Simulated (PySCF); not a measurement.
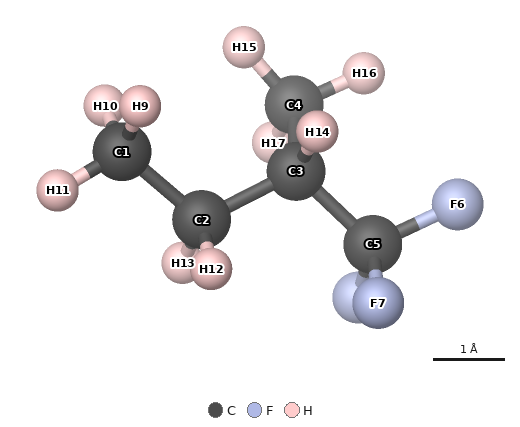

Fig. 1: The input geometry (ball-and-stick view, seen at a tilt; atoms are numbered from 1 in the order of the input). Bond lengths as drawn: C–C 1.52 to 1.53 Å, C–F 1.34 Å and C–H 1.10 Å.

# NMR shielding calculation of C5H9F3

C5H9F3, computed with GIAO PBE0/pcSseg-1 NMR shielding, non-relativistic, IEF-PCM acetonitrile (PySCF 2.14.0).

The geometry comes from this level: PBE0-D3(BJ)/def2-SVP. It belongs to a series of runs on one base structure; here: solvent acetonitrile. Figures and captions count atoms from 1; the log counts them from 0 in places.

## Input file
```
{"job": {"kind": "nmr", "xc": "PBE0", "basis": "pcSseg-1", "solvent": "acetonitrile", "pop": true}, "charge": 0, "multiplicity": 1}
C      2.048656    -0.211488    -0.355656
C      0.654091     0.166756    -0.826871
C     -0.365656     0.320315     0.304001
C     -0.586916    -0.954012     1.109165
C     -1.686021     0.824071    -0.244510
F     -2.565691     1.071298     0.734396
F     -1.537383     1.962267    -0.932192
F     -2.254599    -0.064082    -1.070736
H      2.435891     0.513794     0.378112
H      2.074589    -1.206402     0.113843
H      2.752644    -0.232987    -1.200949
H      0.701128     1.115677    -1.383434
H      0.279734    -0.588896    -1.538842
H     -0.022416     1.119665     0.984375
H      0.343581    -1.272425     1.598095
H     -1.342219    -0.801165     1.892502
H     -0.929603    -1.771911     0.457137
```

The first line tells a small driver script what to run in PySCF; the rest is the geometry in Å.

Command:
```bash
OMP_NUM_THREADS=1 python <driver script> task.json out
```

## Log
```
coarse grid: 14272 points
cycle   1  E = -494.7401479529  dE =  9.401e-01  |g| = 8.830e-01  |ddm| = 3.414e+00
cycle   2  E = -494.6333482939  dE =  1.068e-01  |g| = 1.240e+00  |ddm| = 1.051e+00
cycle   3  E = -494.8775943422  dE = -2.442e-01  |g| = 5.806e-02  |ddm| = 6.138e-01
cycle   4  E = -494.8780552931  dE = -4.610e-04  |g| = 3.617e-02  |ddm| = 6.596e-02
cycle   5  E = -494.8783464770  dE = -2.912e-04  |g| = 4.076e-03  |ddm| = 2.962e-02
cycle   6  E = -494.8783499946  dE = -3.518e-06  |g| = 7.013e-04  |ddm| = 3.909e-03
final grid: 139200 points
cycle   7  E = -494.9456602390  dE = -5.689e-05  |g| = 8.545e-03  |ddm| = 2.716e-02
cycle   8  E = -494.9456524287  dE =  7.810e-06  |g| = 1.078e-02  |ddm| = 1.452e-02
cycle   9  E = -494.9456776425  dE = -2.521e-05  |g| = 7.897e-04  |ddm| = 7.629e-03
cycle  10  E = -494.9456777310  dE = -8.855e-08  |g| = 2.572e-04  |ddm| = 6.091e-04
cycle  11  E = -494.9456777413  dE = -1.027e-08  |g| = 6.057e-05  |ddm| = 1.647e-04
cycle  12  E = -494.9456777420  dE = -7.644e-10  |g| = 1.213e-05  |ddm| = 5.191e-05
```

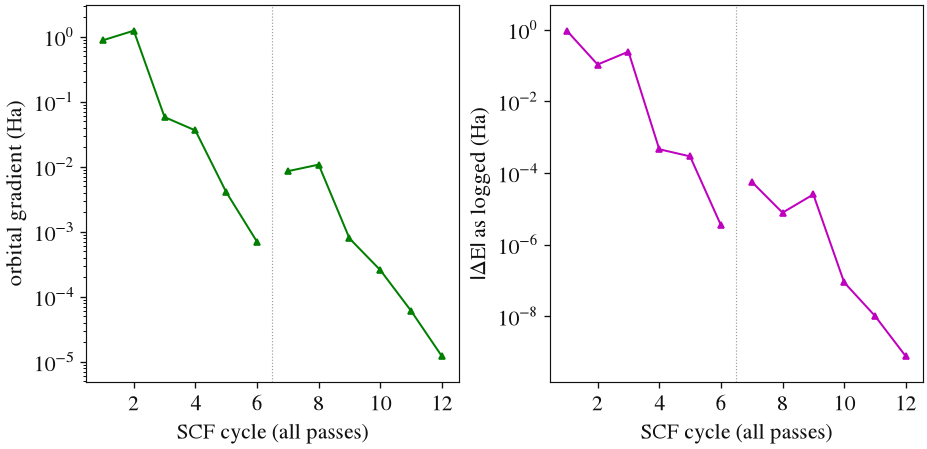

Fig. 2: Convergence of the self-consistent field: orbital gradient and size of the energy change against the SCF cycle. The dotted line marks the change from a coarse to the final integration grid. The first 6 cycles use a coarse grid, the final grid takes over at cycle 7, and the field converges after 12 cycles in all.

```
converged SCF energy = -494.9456777420

GIAO shielding tensors (ppm)
atom      isotropic    diamagn.    paramagn.     s11        s22        s33       span
  0 C      172.498     246.074     -73.576    161.493    169.708    186.295     24.802
  1 C      161.072     248.197     -87.125    151.634    158.668    172.912     21.278
  2 C      142.726     250.591    -107.864    129.190    138.094    160.896     31.706
  3 C      172.917     247.786     -74.869    160.576    170.293    187.881     27.305
  4 C       50.045     246.473    -196.428     41.860     47.183     61.092     19.232
  5 F      266.142     472.963    -206.820    176.781    271.815    349.831    173.050
  6 F      268.571     474.458    -205.887    178.279    278.945    348.488    170.208
  7 F      280.068     475.399    -195.330    194.417    298.429    347.359    152.942
  8 H       30.537      29.380       1.156     26.152     28.255     37.202     11.050
  9 H       30.133      29.785       0.348     25.006     29.629     35.765     10.759
 10 H       30.032      27.772       2.260     25.224     27.161     37.711     12.487
 11 H       29.569      31.341      -1.772     23.236     30.681     34.790     11.554
 12 H       30.123      31.577      -1.454     25.082     30.585     34.701      9.619
 13 H       29.383      32.346      -2.963     26.789     28.041     33.320      6.531
 14 H       29.885      30.401      -0.516     24.395     29.212     36.048     11.652
 15 H       29.972      29.399       0.573     24.795     28.502     36.618     11.824
 16 H       30.542      30.283       0.259     26.785     28.431     36.409      9.624
```

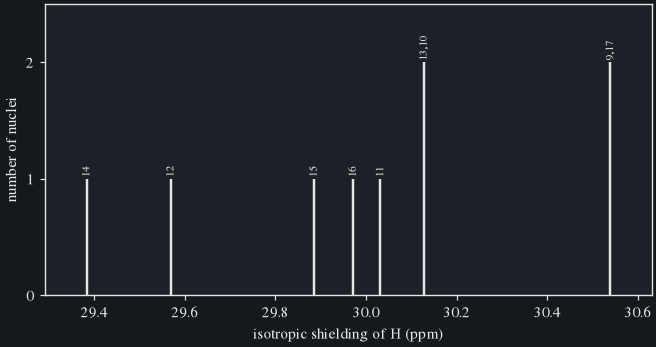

Fig. 3: Isotropic shieldings of the hydrogen nuclei in this fixed geometry, labelled by atom number; shielding grows to the right, so chemical shift grows to the left. The least shielded is H14 (29.4 ppm), the most shielded H17 (30.5 ppm).

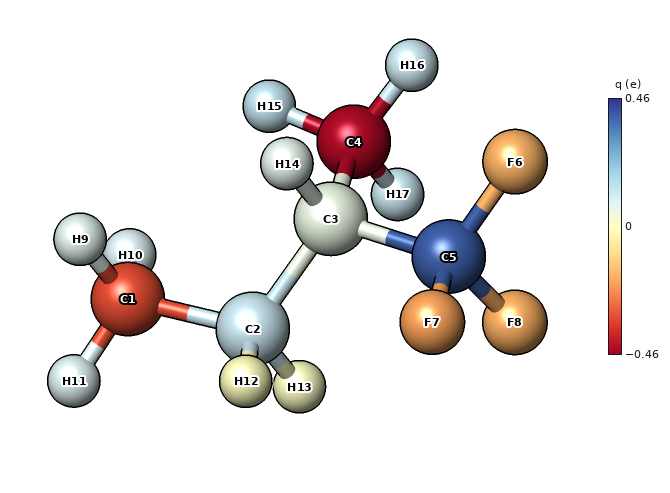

Fig. 4: ESP-fitted charges, as the colour of each atom (ball-and-stick view, seen at a tilt; atoms are numbered from 1 in the order of the input). By element: C −0.44 to +0.40, F −0.19 to −0.17 and H 0.00 to +0.14 e.

## Results in brief

| quantity | value |
| --- | --- |
| outcome | converged |
| total energy | −494.945678 hartree |
| HOMO | −9.29 eV |
| LUMO | 1.67 eV |
| dipole moment | 2.80 D |
| isotropic shielding, C | 50.0 to 172.9 ppm |
| isotropic shielding, F | 266.1 to 280.1 ppm |
| isotropic shielding, H | 29.4 to 30.5 ppm |
| hardware | 1 CPU thread, shared host |
| wall time | 69 s |
| peak memory | 0.94 GiB |

Hardware: one thread of Intel Xeon at 2.5 GHz. The machine was shared with other jobs.
